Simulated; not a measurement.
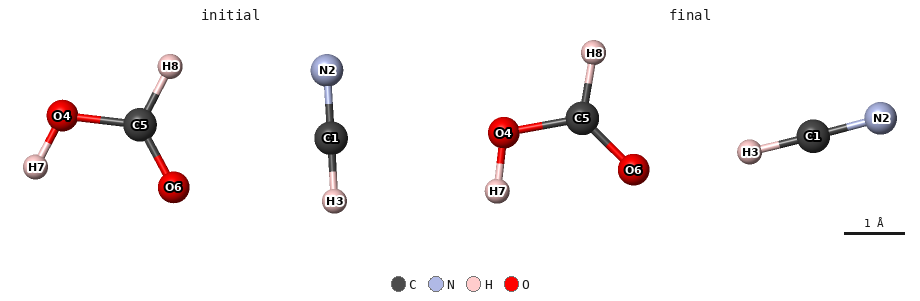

The structure of C2H3NO2 (coarse preliminary run) before (left) and after (right) a relaxation, at one scale.

A ball-and-stick model, seen face on.

Computed with RKS PBE-D4/def2-SVP. (force threshold 0.03 eV/Å; at most 250 steps)

> Summarise the run.

The atom that moves furthest after the best rigid fit is N2 (1.77 Å). By element the largest moves are N 1.77 Å, H 1.12 Å, O 0.42 Å, C 0.38 Å. Among the contacts that change: C1–H3 1.057 → 1.101 Å, C1–N2 1.139 → 1.168 Å, C5–O6 1.196 → 1.216 Å, O4–C5 1.319 → 1.338 Å. Among the angles between lasting bonds that change: C5–O4–H7 110.9° → 106.8°. The energy falls by 21.6 kJ/mol in 26 accepted moves (31 points after the start). The largest force component goes from 3.3 to 0.022 eV/Å. The line search rejected the trial steps at points 6, 10, 17, 21, 24 of the run, counted from 0. The forces were under the threshold at step 23 (counted from 0), but the run went on from there. The run took 20 s on 4 threads of Arm Neoverse V2 (shared host).

Limits of the set-up: the start holds two separate molecules, 2.6 Å apart at their closest, whose relative position is a soft coordinate.
